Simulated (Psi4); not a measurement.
# SiHF (SMILES F[SiH]) at HF/cc-pVDZ

Aim: the vertical ionisation energy of SiHF at HF/cc-pVDZ, from 2 runs. 

The results are computed with Psi4 1.11.

### Step 1. The system as given

The species is SiHF (3 atoms), meant as a singlet with charge 0. SMILES: `F[SiH]`. The shape is that of a PBE0-D4/def2-TZVP optimisation.

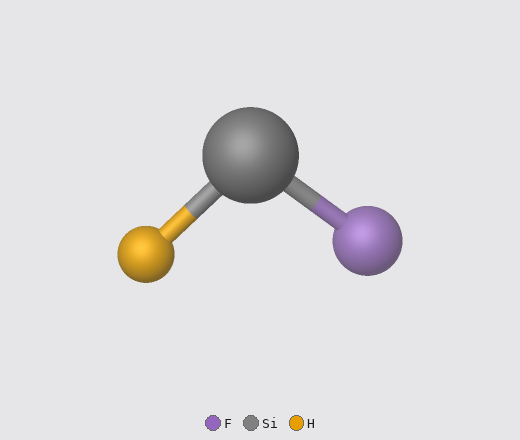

The structure, seen from a chosen angle (fluorine purple, silicon grey, hydrogen amber).

### Step 2. A single-point energy at HF/cc-pVDZ

Input file job.dat:

```
memory 1600 MB

molecule geom {
  F     -1.090200     0.024400    -0.602300
  Si     0.186800     0.629400     0.173800
  H      0.892400    -0.718600     0.415300
  symmetry c1
}

set puream true
set scf_type pk

energy_value, wavefunction = energy("scf/cc-pVDZ", return_wfn=True)
print_variables()
```

Command:

```console
$ psi4 -n 1 job.dat job.out
```

job.out:

```text
Psi4 1.11 release

   => Loading Basis Set <=

    Name: CC-PVDZ
    Role: ORBITAL
    Keyword: BASIS

         ---------------------------------------------------------
                                   SCF
                              RHF Reference
                        1 Threads,   1525 MiB Core
         ---------------------------------------------------------

  ==> Geometry <==

    Molecular point group: c1
    Full point group: Cs

    Geometry (in Angstrom), charge = 0, multiplicity = 1:

       Center              X                  Y                   Z               Mass
    ------------   -----------------  -----------------  -----------------  -----------------
         F           -0.917392321951    -0.338738130443    -0.000000000000    18.998403162730
         SI           0.575788968472     0.269122745029     0.000000000000    27.976926534650
         H            1.309933250498    -1.085251569246     0.000000000000     1.007825032230

  Running in c1 symmetry.

  Rotational constants: A =      7.46574  B =      0.55951  C =      0.52051 [cm^-1]
  Rotational constants: A = 223817.26875  B =  16773.80353  C =  15604.34832 [MHz]
  Nuclear repulsion =   48.194575348987868

  Charge       = 0
  Multiplicity = 1
  Electrons    = 24
  Nalpha       = 12
  Nbeta        = 12

  ==> Algorithm <==

  SCF Algorithm Type is PK.
  DIIS enabled.
  MOM disabled.
  Fractional occupation disabled.
  Guess Type is SAD.
  Energy threshold   = 1.00e-06
  Density threshold  = 1.00e-06
  Integral threshold = 1.00e-12

  ==> Primary Basis <==

  Basis Set: CC-PVDZ
    Blend: CC-PVDZ
    Number of shells: 17
    Number of basis functions: 37
    Number of Cartesian functions: 39
    Spherical Harmonics?: true
    Max angular momentum: 2

  ==> Integral Setup <==

  Using in-core PK algorithm.
   Calculation information:
      Number of atoms:                   3
      Number of AO shells:              17
      Number of primitives:             77
      Number of atomic orbitals:        39
      Number of basis functions:        37

      Integral cutoff                 1.00e-12
      Number of threads:                 1

  Performing in-core PK
  Using 494912 doubles for integral storage.
  We computed 11781 shell quartets total.
  Whereas there are 11781 unique shell quartets.

  ==> DiskJK: Disk-Based J/K Matrices <==

    J tasked:                  Yes
    K tasked:                  Yes
    wK tasked:                  No
    Memory [MiB]:             1144
    Schwarz Cutoff:          1E-12

  Minimum eigenvalue in the overlap matrix is 3.4757842754E-02.
  Reciprocal condition number of the overlap matrix is 1.1004876057E-02.
    Using symmetric orthogonalization.

  ==> Pre-Iterations <==

  SCF Guess: Superposition of Atomic Densities via on-the-fly atomic UHF (no occupation information).

   -------------------------
    Irrep   Nso     Nmo
   -------------------------
     A         37      37
   -------------------------
    Total      37      37
   -------------------------

  ==> Iterations <==

                        Total Energy        Delta E     RMS |[F,P]|

   @RHF iter SAD:  -388.19253284799970   -3.88193e+02   0.00000e+00
   @RHF iter   1:  -388.91669107291204   -7.24158e-01   7.56545e-03 ADIIS/DIIS
   @RHF iter   2:  -388.93659939805241   -1.99083e-02   5.08019e-03 ADIIS/DIIS
   @RHF iter   3:  -388.94738871967246   -1.07893e-02   3.79958e-04 ADIIS/DIIS
   @RHF iter   4:  -388.94754374569243   -1.55026e-04   5.20188e-05 DIIS
   @RHF iter   5:  -388.94754817831335   -4.43262e-06   1.09169e-05 DIIS
   @RHF iter   6:  -388.94754839617048   -2.17857e-07   1.87604e-06 DIIS
   @RHF iter   7:  -388.94754840252773   -6.35725e-09   4.55073e-07 DIIS
  Energy and wave function converged.

  ==> Post-Iterations <==

    Orbital Energies [Eh]
    ---------------------

    Doubly Occupied:

       1A    -68.849179     2A    -26.288921     3A     -6.189924
       4A     -4.292745     5A     -4.292343     6A     -4.289354
       7A     -1.587244     8A     -0.753390     9A     -0.666878
      10A     -0.649382    11A     -0.561270    12A     -0.350286

    Virtual:

      13A      0.024995    14A      0.133957    15A      0.210457
      16A      0.378425    17A      0.438240    18A      0.462598
      19A      0.516600    20A      0.532764    21A      0.587636
      22A      0.600589    23A      0.612933    24A      0.792698
      25A      1.014566    26A      1.561442    27A      1.565601
      28A      1.586718    29A      1.675607    30A      1.718469
      31A      2.144761    32A      2.551001    33A      3.982917
      34A      3.985494    35A      4.029830    36A      4.055199
      37A      4.248944

    Final Occupation by Irrep:
              A
    DOCC [    12 ]
    NA   [    12 ]
    NB   [    12 ]

  @RHF Final Energy:  -388.94754840252773

   => Energetics <=

    Nuclear Repulsion Energy =             48.1945753489878683
    One-Electron Energy =                -636.7423922113857770
    Two-Electron Energy =                 199.6002684598701649
    Total Energy =                       -388.9475484025277296

Computation Completed

Properties will be evaluated at   0.000000,   0.000000,   0.000000 [a0]

Properties computed using the SCF density matrix

 Multipole Moments:

 ------------------------------------------------------------------------------------
     Multipole            Electronic (a.u.)      Nuclear  (a.u.)        Total (a.u.)
 ------------------------------------------------------------------------------------

 L = 1.  Multiply by 2.5417464519 to convert [e a0] to [Debye]
 Dipole X            :         -1.6048298            2.1060013            0.5011715
 Dipole Y            :          0.8199248           -0.6919729            0.1279518
 Dipole Z            :         -0.0000000            0.0000000           -0.0000000
 Magnitude           :                                                    0.5172471

 ------------------------------------------------------------------------------------

	total time  =          2 seconds =       0.03 minutes

  Variable Map:
  ----------------------------------------------------------------------------
  "CURRENT ENERGY"           =>    -388.947548402528
  "CURRENT REFERENCE ENERGY" =>    -388.947548402528
  "DD SOLVATION ENERGY"      =>       0.000000000000
  "HF KINETIC ENERGY"        =>     388.916323084271
  "HF POTENTIAL ENERGY"      =>    -777.863871486799
  "HF TOTAL ENERGY"          =>    -388.947548402528
  "HF VIRIAL RATIO"          =>       2.000080288012
  "NUCLEAR REPULSION ENERGY" =>      48.194575348988
  "ONE-ELECTRON ENERGY"      =>    -636.742392211386
  "PCM POLARIZATION ENERGY"  =>       0.000000000000
  "PE ENERGY"                =>       0.000000000000
  "SCF ITERATION ENERGY"     =>    -388.947548402528
  "SCF ITERATIONS"           =>       7.000000000000
  "SCF TOTAL ENERGY"         =>    -388.947548402528
  "TWO-ELECTRON ENERGY"      =>     199.600268459870

  Array Variable Map:
  ----------------------------------------------------------------------------
  "CURRENT DIPOLE"           =>       0.501171522339 ... -0.000000000000 1 by 3
  "SCF DIPOLE"               =>       0.501171522339 ... -0.000000000000 1 by 3
  "SCF TOTAL ENERGIES"       =>    -388.192532848000 ... -388.947548402528 1 by 8

    Psi4 run time: 0:00:01.08
```

Run time: 2 s. Hardware: 1 thread of Intel Xeon at 2.60GHz (Ice Lake), shared host; peak memory 0.28 GiB.

### Step 3. The doublet cation at the same level

Input file calc.in:

```
memory 1600 MB

molecule m {
  1 2
  F     -1.090200     0.024400    -0.602300
  Si     0.186800     0.629400     0.173800
  H      0.892400    -0.718600     0.415300
  units angstrom
  symmetry c1
}

set basis cc-pVDZ
set reference uhf
set puream true
set scf_type pk
set maxiter 100

energy("hf")
```

Command:

```console
$ psi4 -i calc.in -o calc.out -n 1
```

calc.out:

```text
Psi4 1.11 release

   => Loading Basis Set <=

    Name: CC-PVDZ
    Role: ORBITAL
    Keyword: BASIS

         ---------------------------------------------------------
                                   SCF
                              UHF Reference
                        1 Threads,   1525 MiB Core
         ---------------------------------------------------------

  ==> Geometry <==

    Molecular point group: c1
    Full point group: Cs

    Geometry (in Angstrom), charge = 1, multiplicity = 2:

       Center              X                  Y                   Z               Mass
    ------------   -----------------  -----------------  -----------------  -----------------
         F           -0.917392321951    -0.338738130443    -0.000000000000    18.998403162730
         SI           0.575788968472     0.269122745029     0.000000000000    27.976926534650
         H            1.309933250498    -1.085251569246     0.000000000000     1.007825032230

  Running in c1 symmetry.

  Rotational constants: A =      7.46574  B =      0.55951  C =      0.52051 [cm^-1]
  Rotational constants: A = 223817.26875  B =  16773.80353  C =  15604.34832 [MHz]
  Nuclear repulsion =   48.194575348987868

  Charge       = 1
  Multiplicity = 2
  Electrons    = 23
  Nalpha       = 12
  Nbeta        = 11

  ==> Algorithm <==

  SCF Algorithm Type is PK.
  DIIS enabled.
  MOM disabled.
  Fractional occupation disabled.
  Guess Type is SAD.
  Energy threshold   = 1.00e-06
  Density threshold  = 1.00e-06
  Integral threshold = 1.00e-12

  ==> Primary Basis <==

  Basis Set: CC-PVDZ
    Blend: CC-PVDZ
    Number of shells: 17
    Number of basis functions: 37
    Number of Cartesian functions: 39
    Spherical Harmonics?: true
    Max angular momentum: 2

  ==> Integral Setup <==

  Using in-core PK algorithm.
   Calculation information:
      Number of atoms:                   3
      Number of AO shells:              17
      Number of primitives:             77
      Number of atomic orbitals:        39
      Number of basis functions:        37

      Integral cutoff                 1.00e-12
      Number of threads:                 1

  Performing in-core PK
  Using 494912 doubles for integral storage.
  We computed 11781 shell quartets total.
  Whereas there are 11781 unique shell quartets.

  ==> DiskJK: Disk-Based J/K Matrices <==

    J tasked:                  Yes
    K tasked:                  Yes
    wK tasked:                  No
    Memory [MiB]:             1144
    Schwarz Cutoff:          1E-12

  Minimum eigenvalue in the overlap matrix is 3.4757842754E-02.
  Reciprocal condition number of the overlap matrix is 1.1004876057E-02.
    Using symmetric orthogonalization.

  ==> Pre-Iterations <==

  SCF Guess: Superposition of Atomic Densities via on-the-fly atomic UHF (no occupation information).

   -------------------------
    Irrep   Nso     Nmo
   -------------------------
     A         37      37
   -------------------------
    Total      37      37
   -------------------------

  ==> Iterations <==

                        Total Energy        Delta E     RMS |[F,P]|

   @UHF iter SAD:  -388.19253284799970   -3.88193e+02   0.00000e+00
   @UHF iter   1:  -388.55535765444745   -3.62825e-01   8.81986e-03 DIIS/ADIIS
   @UHF iter   2:  -388.60592293979494   -5.05653e-02   6.04203e-03 DIIS/ADIIS
   @UHF iter   3:  -388.62255596490775   -1.66330e-02   1.05022e-03 DIIS/ADIIS
   @UHF iter   4:  -388.62397572880229   -1.41976e-03   3.63531e-04 DIIS/ADIIS
   @UHF iter   5:  -388.62435029209030   -3.74563e-04   1.95419e-04 DIIS/ADIIS
   @UHF iter   6:  -388.62452676707056   -1.76475e-04   9.08858e-05 DIIS
   @UHF iter   7:  -388.62458098179644   -5.42147e-05   2.98186e-05 DIIS
   @UHF iter   8:  -388.62458712639898   -6.14460e-06   8.97228e-06 DIIS
   @UHF iter   9:  -388.62458749904738   -3.72648e-07   2.66901e-06 DIIS
   @UHF iter  10:  -388.62458751845224   -1.94049e-08   8.92550e-07 DIIS
  Energy and wave function converged.

  ==> Post-Iterations <==

   @Spin Contamination Metric:   2.548462530E-02
   @S^2 Expected:                7.500000000E-01
   @S^2 Observed:                7.754846253E-01
   @S   Expected:                5.000000000E-01
   @S   Observed:                5.000000000E-01

    Orbital Energies [Eh]
    ---------------------

    Alpha Occupied:

       1A    -69.213153     2A    -26.568248     3A     -6.548531
       4A     -4.655383     5A     -4.649601     6A     -4.647409
       7A     -1.858515     8A     -1.041072     9A     -0.943079
      10A     -0.911465    11A     -0.875510    12A     -0.724585

    Alpha Virtual:

      13A     -0.256061    14A     -0.141865    15A     -0.057326
      16A      0.110823    17A      0.144794    18A      0.181301
      19A      0.206132    20A      0.240404    21A      0.271119
      22A      0.297187    23A      0.330948    24A      0.488886
      25A      0.690200    26A      1.295927    27A      1.297924
      28A      1.341815    29A      1.362106    30A      1.408612
      31A      1.816047    32A      2.288734    33A      3.717646
      34A      3.719800    35A      3.764860    36A      3.785543
      37A      3.978369

    Beta Occupied:

       1A    -69.207536     2A    -26.564474     3A     -6.539059
       4A     -4.645840     5A     -4.645790     6A     -4.635625
       7A     -1.848071     8A     -1.009924     9A     -0.910079
      10A     -0.906020    11A     -0.811411

    Beta Virtual:

      12A     -0.297989    13A     -0.227719    14A     -0.104039
      15A     -0.020116    16A      0.126724    17A      0.199482
      18A      0.199834    19A      0.236919    20A      0.266536
      21A      0.313497    22A      0.315530    23A      0.356446
      24A      0.519057    25A      0.740380    26A      1.311451
      27A      1.321350    28A      1.343992    29A      1.395338
      30A      1.443391    31A      1.851883    32A      2.293005
      33A      3.723672    34A      3.726348    35A      3.768005
      36A      3.794152    37A      3.984843

    Final Occupation by Irrep:
              A
    DOCC [    11 ]
    SOCC [     1 ]
    NA   [    12 ]
    NB   [    11 ]

  @UHF Final Energy:  -388.62458751845224

   => Energetics <=

    Nuclear Repulsion Energy =             48.1945753489878683
    One-Electron Energy =                -629.2779335423193743
    Two-Electron Energy =                 192.4587706748792755
    Total Energy =                       -388.6245875184522447

  UHF NO Occupations:
  HONO-2 :   10  A 1.9995625
  HONO-1 :   11  A 1.9877048
  HONO-0 :   12  A 1.0000000
  LUNO+0 :   13  A 0.0122952
  LUNO+1 :   14  A 0.0004375
  LUNO+2 :   15  A 0.0000642
  LUNO+3 :   16  A 0.0000148

Computation Completed

Properties will be evaluated at   0.000000,   0.000000,   0.000000 [a0]

Properties computed using the SCF density matrix

 Multipole Moments:

 ------------------------------------------------------------------------------------
     Multipole            Electronic (a.u.)      Nuclear  (a.u.)        Total (a.u.)
 ------------------------------------------------------------------------------------

 L = 1.  Multiply by 2.5417464519 to convert [e a0] to [Debye]
 Dipole X            :         -0.2823825            2.1060013            1.8236188
 Dipole Y            :          1.3662684           -0.6919729            0.6742955
 Dipole Z            :          0.0000000            0.0000000            0.0000000
 Magnitude           :                                                    1.9442890

 ------------------------------------------------------------------------------------

	total time  =          1 seconds =       0.02 minutes

    Psi4 run time: 0:00:01.10
```

It took 2 s on 1 thread of Intel Xeon at 2.60GHz (Ice Lake), shared host; peak memory 0.28 GiB.

### Step 4. Summary of results

At HF/cc-pVDZ:

| quantity | value |
| --- | --- |
| singlet SiHF: total energy | -388.94755 Eh |
| singlet SiHF: dipole moment | 1.31 D |
| singlet SiHF: HOMO energy | -9.53 eV |
| singlet SiHF: LUMO energy | 0.68 eV |
| singlet SiHF: HOMO–LUMO gap | 10.21 eV |
| doublet cation: total energy | -388.62459 Eh |
| doublet cation: HOMO energy (highest over α and β) | -19.72 eV |
| doublet cation: LUMO energy (lowest over α and β) | -8.11 eV |
| doublet cation: ⟨S²⟩ | 0.775 |
| vertical ionisation energy (to the doublet cation) | 8.788 eV |

**Reading.** Removing an electron at fixed nuclei costs 8.79 eV (203 kcal/mol). The negative HOMO energy of the first species, 9.53 eV, lies 0.74 eV above that difference.
